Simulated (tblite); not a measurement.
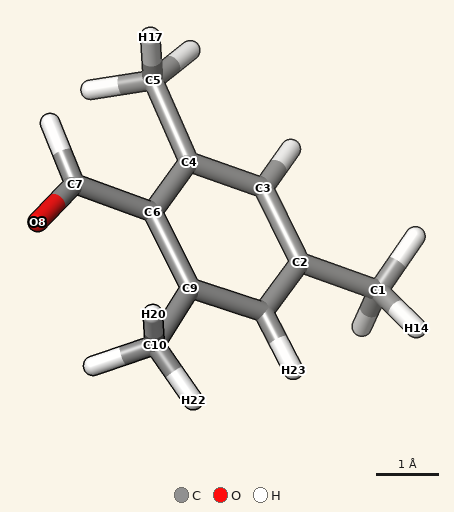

C10H12O, before the relaxation. The picture is a stick view, seen at a tilt.

All numbers below come from GFN2-xTB geometry optimisation, gas phase in tblite.

```xyz
23

C     3.2076    0.1426   -0.0135
C     1.6958    0.0725    0.0080
C     0.9508    1.1676    0.4173
C    -0.4646    1.1343    0.4103
C    -1.2063    2.3564    0.8760
C    -1.1242   -0.0580    0.0011
C    -2.6132   -0.0928    0.0107
O    -3.2810   -1.0530   -0.3294
C    -0.3556   -1.1778   -0.4132
C    -0.9876   -2.4666   -0.8724
C     1.0405   -1.0918   -0.4067
H     3.5311    0.5072   -0.9864
H     3.5663    0.8216    0.7755
H     3.6493   -0.8384    0.1682
H     1.4517    2.0891    0.7268
H    -0.5213    3.1679    1.1544
H    -1.8106    2.1396    1.7557
H    -1.8442    2.7295    0.0626
H    -3.1292    0.8150    0.3683
H    -1.5751   -2.9110   -0.0697
H    -1.6040   -2.2910   -1.7605
H    -0.2224   -3.1998   -1.1529
H     1.6416   -1.9362   -0.7200
```

### Where does the relaxation end?

The energy falls by 2.64 kcal/mol in 24 geometry steps. The largest move after the best rigid fit is that of H19, 0.075 Å. By element the largest moves are H 0.075 Å, C 0.053 Å, O 0.019 Å. Some distances before and after: C3–C4 1.416 → 1.384 Å, C6–C7 1.489 → 1.462 Å, C1–C2 1.514 → 1.496 Å, C9–C10 1.507 → 1.492 Å. Among the angles between lasting bonds that change: H20–C10–H21 111.1° → 106.6°, C6–C7–H19 116.8° → 113.9°, C6–C7–O8 124.4° → 127.1°. The run took 0.19 s on 2 threads of Intel(R) Xeon(R) Platinum 8488C, on a shared host.

Final geometry:

```xyz
23

C     3.1876    0.1497   -0.0032
C     1.6935    0.0718    0.0099
C     0.9277    1.1599    0.4106
C    -0.4554    1.1166    0.4134
C    -1.2040    2.3375    0.8638
C    -1.1093   -0.0620   -0.0018
C    -2.5699   -0.1224    0.0036
O    -3.2625   -1.0562   -0.3302
C    -0.3427   -1.1707   -0.4148
C    -0.9803   -2.4422   -0.8663
C     1.0405   -1.0805   -0.3990
H     3.5291    0.5151   -0.9724
H     3.5498    0.8341    0.7604
H     3.6282   -0.8312    0.1589
H     1.4291    2.0632    0.7300
H    -0.5031    3.1249    1.1317
H    -1.8188    2.1210    1.7363
H    -1.8508    2.7152    0.0734
H    -3.0555    0.8045    0.3589
H    -1.6073   -2.8554   -0.0782
H    -1.6327   -2.2599   -1.7183
H    -0.2241   -3.1732   -1.1432
H     1.6263   -1.9329   -0.7133
```

The end point in the same view:

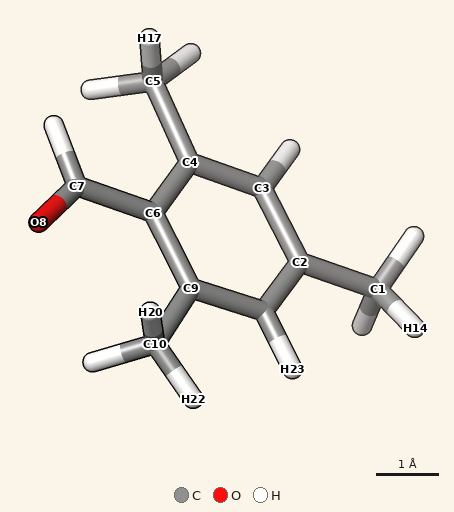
